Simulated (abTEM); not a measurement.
# High-resolution microscope picture of ZrCu along [001]

ZrCu (space group Pm3̄m, No. 221), with a = 3.273 Å. Simulated picture (abTEM, multislice) for a parallel beam of 200 keV electrons through 13 Å of crystal, with a spherical aberration of −8.0 µm and a 35 mrad aperture. Underfocus counts as positive. On the right, the intensity at the marked columns in five pictures at separate settings of the focus.

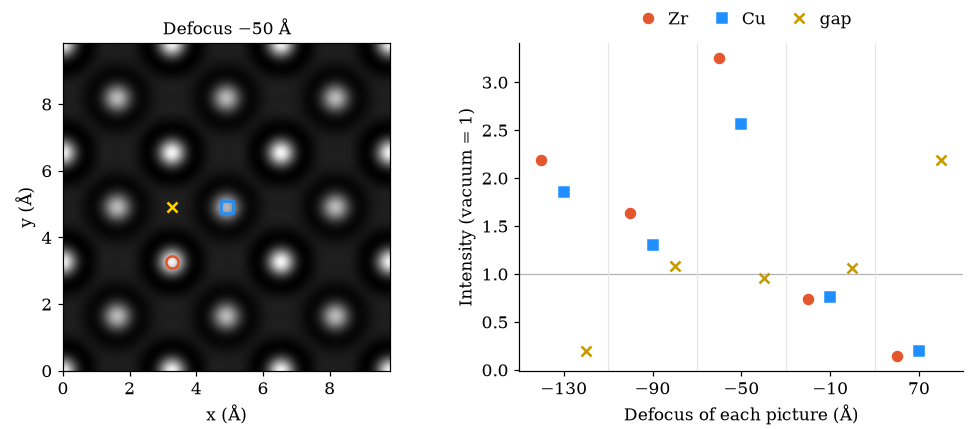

The Zr column is dark at a defocus of 70 Å (0.15 of the vacuum level) and bright at −50 Å (3.25). Whether atoms look dark or bright is a matter of focus, which is why such pictures are read beside a simulation. In the picture shown, the darkest of these places is the gap between the columns (0.96) and the brightest the Zr column (3.25).

Measured cost: 8.3 s on 1 thread of Arm Neoverse N1, shared host (abTEM, HRTEM image, ZrCu).
